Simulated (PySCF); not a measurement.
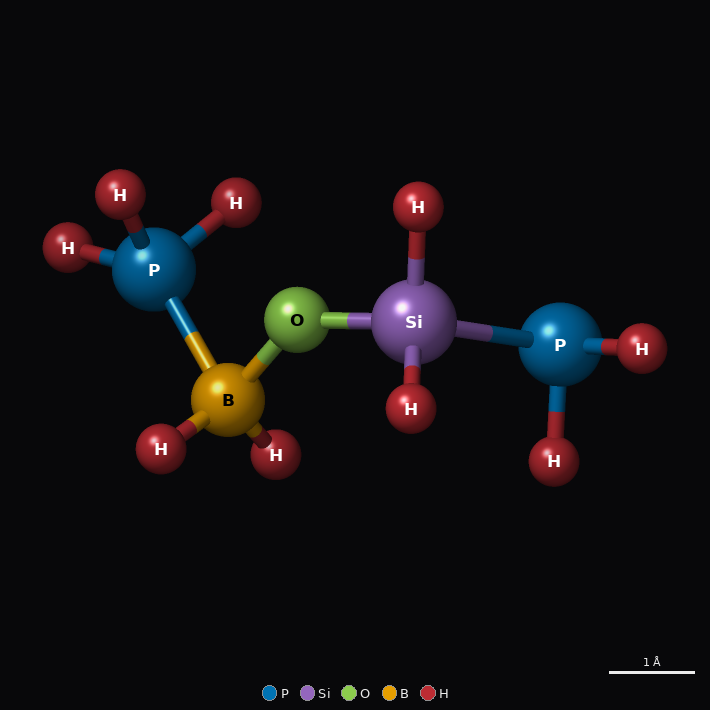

The picture shows a molecular structure as a ball-and-stick model.

Geometry: an image of a reaction path computed with GFN2-xTB, not a minimum.

Count the atoms of each element.

Answer. BH₉OP₂Si, 14 atoms: 1 boron, 9 hydrogen, 1 oxygen, 2 phosphorus and 1 silicon.

Write the SMILES.

Answer. P[SiH2]O[BH2-][PH3+]

Name functional groups in it.

Answer. Among them: Si–H bond, Si–O bond, B–H bond.

Time and hardware: the PBE0/pcSseg-1 NMR shielding run behind this (14 atoms in its input) took 13 s (wall time) on one thread (processor not recorded).
